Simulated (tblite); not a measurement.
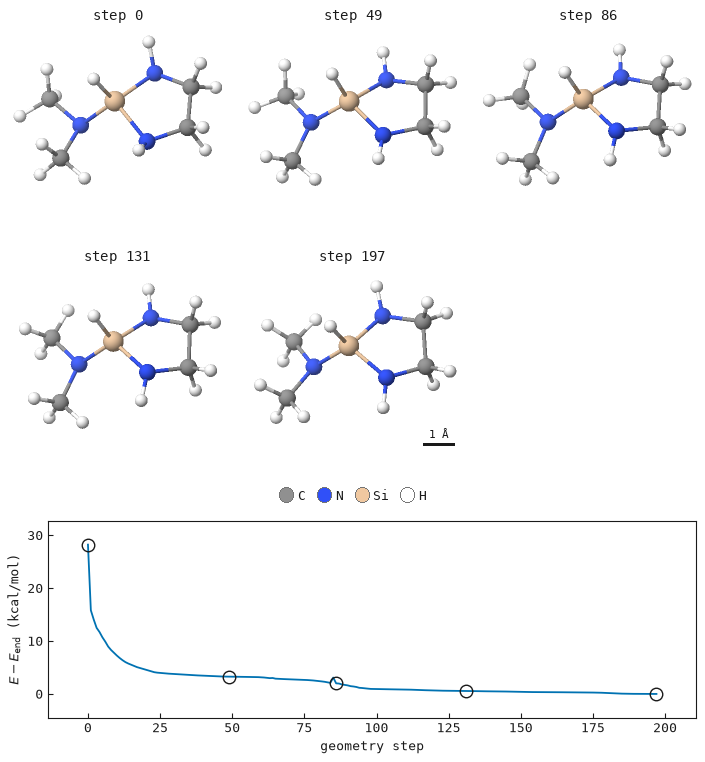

Frames of a relaxation of C4H13N3Si, marked on the history of the run. A ball-and-stick model, seen at a tilt.

These are results of GFN2-xTB geometry optimisation, gas phase in tblite, not measurements. 

Describe the path.

Over 197 geometry steps the energy falls by 28.2 kcal/mol. An H atom moves most after the best rigid fit: 1.54 Å. Largest moves by element: H 1.54 Å, N 0.37 Å, C 0.34 Å, Si 0.33 Å. Some distances before and after: N–Si 1.810 → 1.719 Å, C–C 1.463 → 1.525 Å, N–Si 1.781 → 1.721 Å, H–N 1.055 → 1.006 Å. Bond angles that change, for instance: Si–N–H 106.8° → 122.6°, Si–N–H 112.8° → 124.9°, C–N–Si 105.9° → 117.2°. Among other motions, torsion angles change about C–N by about 30°, C–C by about 25°, N–Si by about 25°. The run took 5.9 s on 1 thread of Intel(R) Xeon(R) Processor @ 2.50GHz, on a shared host. From step 0 to 49: an H atom moves most (0.75 Å), energy −25.0 kcal/mol. From step 49 to 86: H atoms move most (0.48 Å), energy −1.26 kcal/mol. From step 86 to 131: an H atom moves most (0.57 Å), energy −1.44 kcal/mol. From step 131 to 197: an H atom moves most (0.65 Å), energy −0.57 kcal/mol.
